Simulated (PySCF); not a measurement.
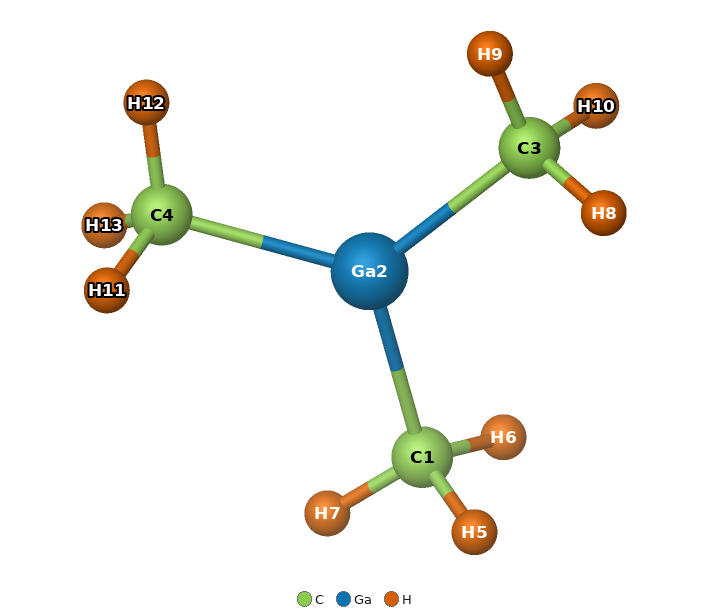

The computed structure is the end point of a PBE0-D3(BJ)/def2-SVP optimisation. No frequency run is at hand to confirm it as a minimum. Method: delta-SCF UKS PBE0, pcX-2 on the ionised atom, pcseg-1 elsewhere, spin-free X2C (PySCF 2.14.0).

Give the core-electron binding energies (to vacuum) of C1 1s.

```json
{"atom": "C1", "level": "1s", "binding energy (eV)": "289.1"}
```

Timing: the PySCF run behind this (13 atoms in its input) needed 5.2 s on one thread of Arm Neoverse V2, with a peak memory of 0.48 GiB. The host was shared with other jobs.
